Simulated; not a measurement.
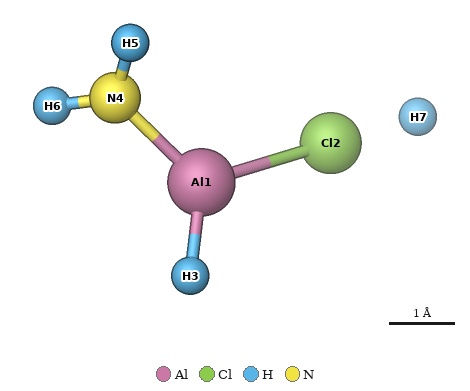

**Figure 1.** The starting structure (ball-and-stick view, seen at a tilt; atoms are numbered from 1 in the order of the input). Sticks mark near contacts. Bond lengths as drawn: Al–Cl 2.48 Å, Al–H 1.56 Å, Al–N 1.92 Å and H–N 1.06 Å.

**Geometry relaxation of AlNH₄Cl**

AlNH₄Cl, multiplicity 2, computed with UKS PBE/6-31G*.

The input holds or restrains some coordinates. It belongs to a series of runs on one base structure; here: pulled along the bonds that form and break, towards end A. Figures and captions count atoms from 1; the log counts them from 0 in places.

### The input
```yaml
crystal:
  periodic: [false, false, false]
  atoms:
    - { symbol: Al, position_ang: [0.0, 0.0, 0.0] }
    - { symbol: Cl, position_ang: [0.0, 0.0, 2.48] }
    - { symbol: H, position_ang: [1.351, 0.0, -0.78] }
    - { symbol: "N", position_ang: [-1.6627, 0.0, -0.96] }
    - { symbol: H, position_ang: [-2.3316, -0.8164, -0.8614] }
    - { symbol: H, position_ang: [-1.9118, 0.8164, -1.5886] }
    - { symbol: H, position_ang: [0.0, 0.0, 4.15] }
magnetization:
  spin_polarized: true
  initial_magnetization: 1
basis:
  gaussian: { orbitals: "6-31G*" }
hamiltonian:
  xc: pbe
relax:
  f_tol: 0.15
  max_steps: 25
  restrain:
    - { distance: [1, 6], at: 2.57, k: 30.0 }
    - { distance: [0, 1], at: 2.23, k: 30.0 }
output:
  orbitals: {}
```

Run as:
```bash
dft run input.yaml --threads 1 --pin off --max-ram 2048MiB --backend cpu --events-out ev --progress --plain --runs-dir out
```

### The program's output
```
The last accepted step is kept in [file] (removed where the run ends without a failure and the disk answers)
Engine: dft, x86_64-unknown-linux-gnu
Functional definition: PBE
  parameter kappa = 0.804
  parameter beta = 0.06672455060314922
  exchange = pbe_x(kappa = kappa, mu = beta*pi^2/3)
  correlation = pbe_c(beta = beta)
795 factors; their error is unknown
mean field evaluation 1: about -20652.6229 eV, gradient 4.6e1 eV
mean field evaluation 2: about -20586.1805 eV, gradient 9.4e1 eV
mean field evaluation 4: about -20660.1445 eV, gradient 1.3e1 eV
mean field evaluation 8: about -20661.5021 eV, gradient 1.2e-1 eV
mean field evaluation 16: about -20661.4774 eV, gradient 3.1e-4 eV
mean field -20661.47738374 eV, -759.2952890001 hartree, gradient 1.1e-5 eV, S^2 0.758034; 0 other end points of the search recorded, 0 dependent functions left out
the calculation of the forces begins
reference -20661.47742908 eV, -759.2952906661 hartree; 21, 20 occupied and 40, 41 virtual orbitals, 795 factors
relax step   1: F+E_penalty+E_count = -20661.47738374 eV  Δ(F+E_penalty+E_count) = +0.000e0 eV  max|allowed force component| = 2.330e0 eV/Å  E_restraint = 13.08750000 eV  max|allowed force component, restraints' pulls added| = 3.540e1 eV/Å  Δτ_max = 0.0000 Å  (31 SCF iters, accepted)
  distance Cl 1 - H 6 = 1.6700 Å
  distance Al 0 - Cl 1 = 2.4800 Å
these checks for a lower state are left out or cut short: starts, cluster_reference, orbital_swaps, neighbouring_geometries, increment
795 factors; their error is unknown
mean field -20661.98173933 eV, -759.3138237263 hartree, gradient 2.3e-5 eV, S^2 0.752118; 0 other end points of the search recorded, 0 dependent functions left out
the calculation of the forces begins
reference -20661.98178528 eV, -759.3138254148 hartree; 21, 20 occupied and 40, 41 virtual orbitals, 795 factors
relax step   2: F+E_penalty+E_count = -20661.98173933 eV  Δ(F+E_penalty+E_count) = -5.044e-1 eV  max|allowed force component| = 1.762e0 eV/Å  E_restraint = 4.19001929 eV  max|allowed force component, restraints' pulls added| = 1.902e1 eV/Å  Δτ_max = 0.1950 Å  (33 SCF iters, accepted)
  distance Cl 1 - H 6 = 2.0438 Å
  distance Al 0 - Cl 1 = 2.2790 Å
these checks for a lower state are left out or cut short: starts, cluster_reference, orbital_swaps, neighbouring_geometries, increment
795 factors; their error is unknown
mean field evaluation 32: about -20662.3662 eV, gradient 1.5e-3 eV
mean field -20662.36615944 eV, -759.3279509048 hartree, gradient 1.1e-5 eV, S^2 0.750384; 0 other end points of the search recorded, 0 dependent functions left out
the calculation of the forces begins
reference -20662.36620620 eV, -759.3279526230 hartree; 21, 20 occupied and 40, 41 virtual orbitals, 795 factors
relax step   3: F+E_penalty+E_count = -20662.36615944 eV  Δ(F+E_penalty+E_count) = -3.844e-1 eV  max|allowed force component| = 9.742e-1 eV/Å  E_restraint = 0.50982750 eV  max|allowed force component, restraints' pulls added| = 5.274e0 eV/Å  Δτ_max = 0.1910 Å  (29 SCF iters, accepted)
  distance Cl 1 - H 6 = 2.4034 Å
  distance Al 0 - Cl 1 = 2.1510 Å
these checks for a lower state are left out or cut short: starts, cluster_reference, orbital_swaps, neighbouring_geometries, increment
795 factors; their error is unknown
mean field -20662.50728127 eV, -759.3331370361 hartree, gradient 1.3e-5 eV, S^2 0.750216; 0 other end points of the search recorded, 0 dependent functions left out
the calculation of the forces begins
reference -20662.50732797 eV, -759.3331387525 hartree; 21, 20 occupied and 40, 41 virtual orbitals, 795 factors
relax step   4: F+E_penalty+E_count = -20662.50728127 eV  Δ(F+E_penalty+E_count) = -1.411e-1 eV  max|allowed force component| = 1.086e0 eV/Å  E_restraint = 0.01747743 eV  max|allowed force component, restraints' pulls added| = 1.086e0 eV/Å  Δτ_max = 0.1986 Å  (29 SCF iters, accepted)
  distance Cl 1 - H 6 = 2.5707 Å
  distance Al 0 - Cl 1 = 2.1959 Å
these checks for a lower state are left out or cut short: starts, cluster_reference, orbital_swaps, neighbouring_geometries, increment
795 factors; their error is unknown
mean field -20662.61051992 eV, -759.3369309866 hartree, gradient 1.3e-5 eV, S^2 0.750214; 0 other end points of the search recorded, 0 dependent functions left out
the calculation of the forces begins
reference -20662.61056623 eV, -759.3369326886 hartree; 21, 20 occupied and 40, 41 virtual orbitals, 795 factors
relax step   5: F+E_penalty+E_count = -20662.61051992 eV  Δ(F+E_penalty+E_count) = -1.032e-1 eV  max|allowed force component| = 1.036e0 eV/Å  E_restraint = 0.01386439 eV  max|allowed force component, restraints' pulls added| = 6.729e-1 eV/Å  Δτ_max = 0.2000 Å  (32 SCF iters, accepted)
  distance Cl 1 - H 6 = 2.5775 Å
  distance Al 0 - Cl 1 = 2.2005 Å
these checks for a lower state are left out or cut short: starts, cluster_reference, orbital_swaps, neighbouring_geometries, increment
795 factors; their error is unknown
mean field -20662.66781471 eV, -759.3390365312 hartree, gradient 2.5e-5 eV, S^2 0.750213; 0 other end points of the search recorded, 0 dependent functions left out
the calculation of the forces begins
reference -20662.66786089 eV, -759.3390382284 hartree; 21, 20 occupied and 40, 41 virtual orbitals, 795 factors
relax step   6: F+E_penalty+E_count = -20662.66781471 eV  Δ(F+E_penalty+E_count) = -5.729e-2 eV  max|allowed force component| = 1.464e0 eV/Å  E_restraint = 0.01406358 eV  max|allowed force component, restraints' pulls added| = 1.464e0 eV/Å  Δτ_max = 0.1951 Å  (28 SCF iters, accepted)
  distance Cl 1 - H 6 = 2.5855 Å
  distance Al 0 - Cl 1 = 2.2036 Å
these checks for a lower state are left out or cut short: starts, cluster_reference, orbital_swaps, neighbouring_geometries, increment
795 factors; their error is unknown
mean field evaluation 64: about -20662.7507 eV, gradient 2.1e-5 eV
mean field -20662.75073734 eV, -759.3420838817 hartree, gradient 2.1e-5 eV, S^2 0.750225; 0 other end points of the search recorded, 0 dependent functions left out
the calculation of the forces begins
reference -20662.75078267 eV, -759.3420855476 hartree; 21, 20 occupied and 40, 41 virtual orbitals, 795 factors
relax step   7: F+E_penalty+E_count = -20662.75073734 eV  Δ(F+E_penalty+E_count) = -8.292e-2 eV  max|allowed force component| = 1.041e0 eV/Å  E_restraint = 0.01346205 eV  max|allowed force component, restraints' pulls added| = 1.319e-1 eV/Å  Δτ_max = 0.2000 Å  (29 SCF iters, accepted)
  distance Cl 1 - H 6 = 2.5774 Å
  distance Al 0 - Cl 1 = 2.2010 Å
```

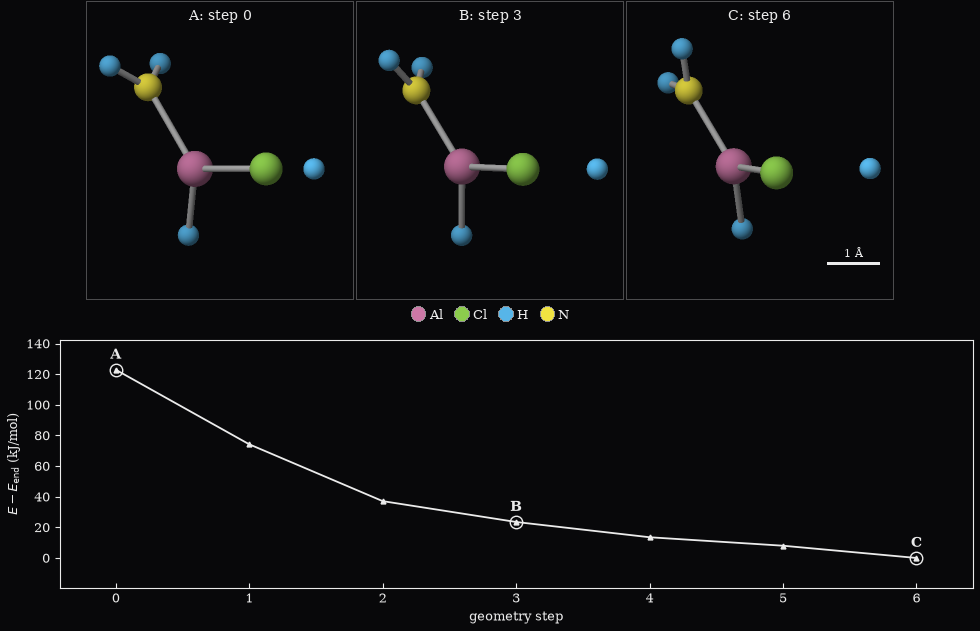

**Figure 2.** Frames of the restrained relaxation (ball-and-stick view, seen at a tilt) above the curves, on which the letters mark them (the first geometry is step 0 here and step 1 in the log).

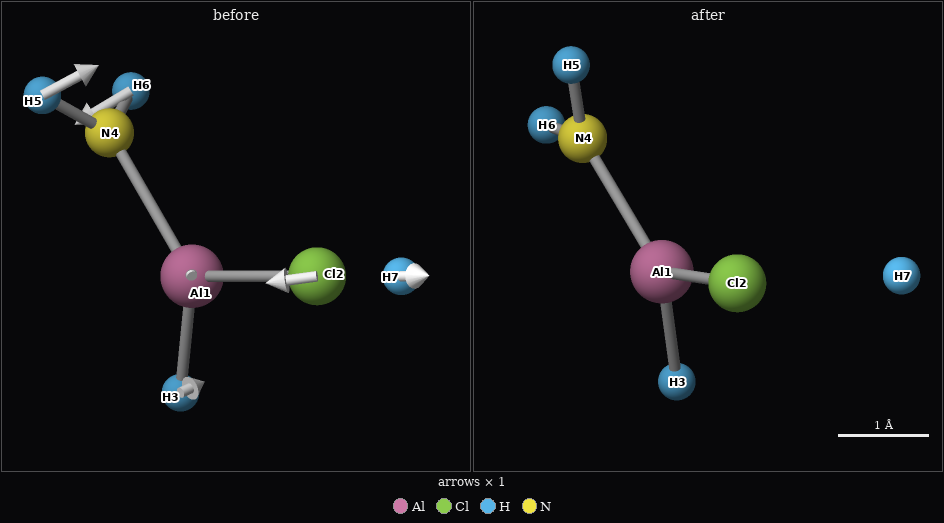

**Figure 3.** Before (left) and after (right) the restrained relaxation, at one scale (ball-and-stick view, seen at a tilt). The white arrows give the displacements, at true length. Over 6 geometry steps the energy falls by 122.9 kJ/mol. Largest force component: 2.3 eV/Å at the start, 1 eV/Å at the end. The largest move after the best rigid fit is that of H6, 0.73 Å. By element the largest moves are H 0.73 Å, Cl 0.59 Å, Al 0.09 Å, N 0.07 Å. Among the contacts that change: Al1–Cl2 2.480 → 2.201 Å, Al1–N4 1.920 → 1.780 Å, N4–H5 1.060 → 1.022 Å, Al1–H3 1.560 → 1.589 Å. Among the angles that change: H5–N4–H6 120.0° → 111.3°, Al1–N4–H5 120.0° → 126.0°, H3–Al1–N4 120.0° → 122.8°. (Atoms are counted from 1 in the order of the input.)

```
795 factors; their error is unknown
mean field -20662.75073734 eV, -759.3420838817 hartree, gradient 2.8e-5 eV, S^2 0.750225; 1 other end points of the search recorded, 0 dependent functions left out
the calculation of the forces begins
reference -20662.75078267 eV, -759.3420855476 hartree; 21, 20 occupied and 40, 41 virtual orbitals, 795 factors
Total energy: -20662.75078267 eV, -759.3420855476 hartree
Atom 0 at    -0.043013     0.046620    -0.074317 Å, force     0.028724    -0.246169     0.874296 eV/Å
Atom 1 at    -0.037743    -0.439955     2.072196 Å, force    -0.023982     0.184404    -1.040779 eV/Å
Atom 2 at     1.324168     0.404440    -0.801824 Å, force    -0.048701     0.008880     0.004902 eV/Å
Atom 3 at    -1.601944    -0.020110    -0.929909 Å, force    -0.051028     0.041997    -0.049856 eV/Å
Atom 4 at    -2.509050    -0.235248    -0.509946 Å, force     0.131851     0.026880    -0.066697 eV/Å
Atom 5 at    -1.697198     0.211480    -1.921659 Å, force    -0.039085    -0.043059     0.120277 eV/Å
Atom 6 at     0.009679     0.032773     4.605459 Å, force     0.002222     0.027068     0.157857 eV/Å
Dipole moment:    -0.306483     0.100857    -0.565269 e Å
```

### Trajectory as extended XYZ (Å, eV, eV/Å), 7 frames, from step=1 to step=7
```
7
Properties=species:S:1:pos:R:3:forces:R:3 step=1 energy=-20661.47738
Al    0.0000    0.0000    0.0000   -2.3302  -0.0811   0.0769
Cl    0.0000    0.0000    2.4800    0.0024  -0.1260  -0.8982
H     1.3510    0.0000   -0.7800    0.5756   0.1633  -0.1954
N    -1.6627    0.0000   -0.9600    1.2665  -0.1102   0.5791
H    -2.3316   -0.8164   -0.8614    0.5566   1.7049  -0.3322
H    -1.9118    0.8164   -1.5886   -0.0876  -1.5929   0.7730
H     0.0000    0.0000    4.1500    0.0167   0.0420  -0.0032
7
Properties=species:S:1:pos:R:3:forces:R:3 step=2 energy=-20661.98174
Al   -0.0198   -0.0010    0.0060   -1.7011   0.0668   0.1281
Cl   -0.0002   -0.0019    2.2850    0.0014  -0.1130  -1.7618
H     1.3544    0.0024   -0.7799    0.1719   0.1077   0.1076
N    -1.6510   -0.0015   -0.9553    1.1545  -0.1435   0.6600
H    -2.3267   -0.7986   -0.8637    0.3872   1.3535  -0.2428
H    -1.9121    0.8000   -1.5809   -0.0173  -1.2787   0.6039
H     0.0002    0.0006    4.3287    0.0035   0.0074   0.5049
7
Properties=species:S:1:pos:R:3:forces:R:3 step=3 energy=-20662.36616
Al   -0.0394    0.0029   -0.0343   -0.9742   0.0212  -0.3015
Cl   -0.0014   -0.0056    2.1163   -0.0052  -0.1102  -0.5166
H     1.3572    0.0043   -0.7766    0.1292   0.1180   0.0098
N    -1.6380   -0.0039   -0.9482    0.7471  -0.0502   0.3634
H    -2.3223   -0.7759   -0.8653    0.1431   0.8591  -0.1138
H    -1.9116    0.7773   -1.5717   -0.0408  -0.8399   0.2812
H     0.0004    0.0008    4.5198    0.0008   0.0020   0.2776
7
Properties=species:S:1:pos:R:3:forces:R:3 step=4 energy=-20662.50728
Al   -0.0428    0.0119   -0.1030   -0.2049   0.0254   0.6331
Cl   -0.0051   -0.0480    2.0917   -0.0544  -0.1117  -0.9512
H     1.3800    0.0861   -0.8062   -0.0312   0.1100  -0.0231
N    -1.6085   -0.0316   -0.9945   -0.4125  -0.7001   0.4643
H    -2.4033   -0.6652   -0.7216    0.7813   1.0857  -0.3384
H    -1.8707    0.6760   -1.6889   -0.0788  -0.4113   0.0519
H    -0.0047   -0.0292    4.6624    0.0005   0.0020   0.1635
7
Properties=species:S:1:pos:R:3:forces:R:3 step=5 energy=-20662.61052
Al   -0.0770    0.0406   -0.0719    0.0433  -0.1698   0.7077
Cl    0.0188   -0.2054    2.1128   -0.1674   0.0032  -1.0357
H     1.3317    0.1799   -0.7887   -0.0153   0.1597  -0.0423
N    -1.6187   -0.0185   -0.9835   -0.3251  -0.2196   0.1702
H    -2.4540   -0.5593   -0.6861    0.4894   0.6729  -0.2583
H    -1.7882    0.5537   -1.8238   -0.0268  -0.4589   0.3000
H     0.0323    0.0091    4.6813    0.0018   0.0125   0.1584
7
Properties=species:S:1:pos:R:3:forces:R:3 step=6 energy=-20662.66782
Al   -0.0607    0.0049   -0.0694    0.0524  -0.0260   0.7571
Cl   -0.0139   -0.3224    2.1092   -0.0786   0.0366  -1.0962
H     1.3129    0.3120   -0.8207   -0.1017   0.0203   0.0524
N    -1.6202   -0.0065   -0.9413   -0.2321   0.3154  -0.9866
H    -2.5012   -0.4179   -0.5909    0.4099   0.4236  -0.3425
H    -1.7041    0.4046   -1.9176   -0.0526  -0.7893   1.4636
H     0.0321    0.0254    4.6707    0.0027   0.0194   0.1522
7
Properties=species:S:1:pos:R:3:forces:R:3 step=7 energy=-20662.75074
Al   -0.0430    0.0466   -0.0743    0.0287  -0.2462   0.8743
Cl   -0.0377   -0.4400    2.0722   -0.0240   0.1844  -1.0408
H     1.3242    0.4044   -0.8018   -0.0487   0.0089   0.0049
N    -1.6019   -0.0201   -0.9299   -0.0510   0.0420  -0.0499
H    -2.5090   -0.2352   -0.5099    0.1319   0.0269  -0.0667
H    -1.6972    0.2115   -1.9217   -0.0391  -0.0431   0.1203
H     0.0097    0.0328    4.6055    0.0022   0.0271   0.1579
```

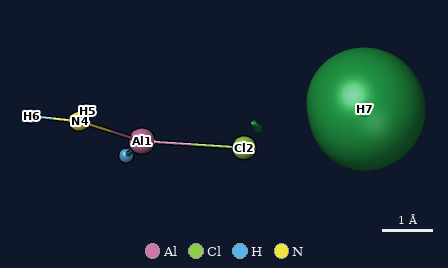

**Figure 4.** Isosurfaces of the spin density (α minus β) at +0.02 (green) and −0.02 e/Å³ (red), seen from the side. The unpaired spin (1 electron) lies mostly on H7 (about 0.9), in electrons by Hirshfeld's partition. Only one sign reaches the isovalue.

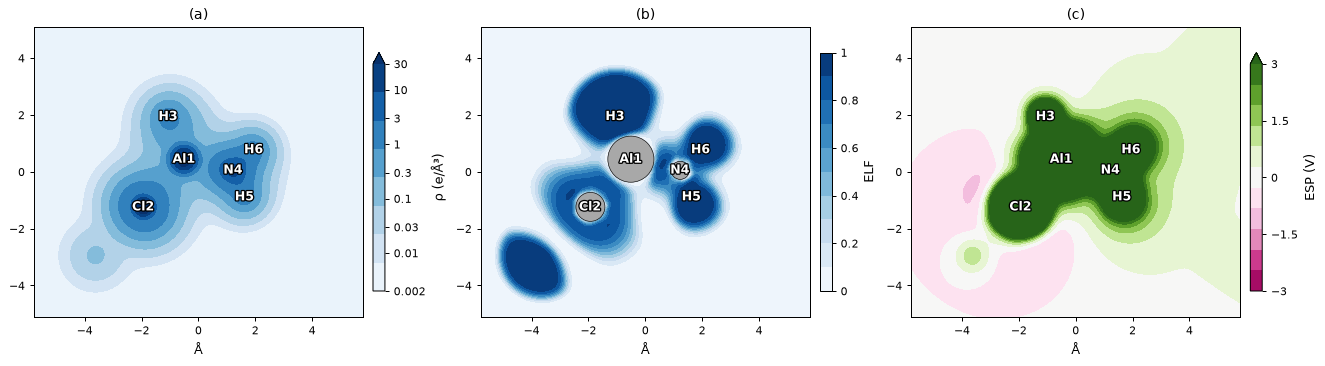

**Figure 5.** (a) electron density; (b) electron localisation function; (c) electrostatic potential on the plane of atoms Al1, N4 and H5. Grey discs, where drawn, cover atomic cores. The section cuts through Al, Cl, H and N sites. Al–N (1.78 Å): ρ is about 0.8 e/Å³ halfway; the ELF peaks at about 0.90 in the valence shell of N, 0.7 Å from its nucleus, and is about 0.60 at the midpoint.

### Results in brief

```csv
quantity,value
outcome,converged under the restraints of the input
total energy,−20662.7508 eV
mean-field energy,−20662.7508 eV
⟨S²⟩,0.750
"largest force (length of the vector) at the end, held atoms and coordinates included",1.057 eV/Å
hardware,"1 thread of AMD EPYC (Zen 3), 32 GiB of memory available, shared host"
wall time,21 s
peak memory,0.15 GiB
```
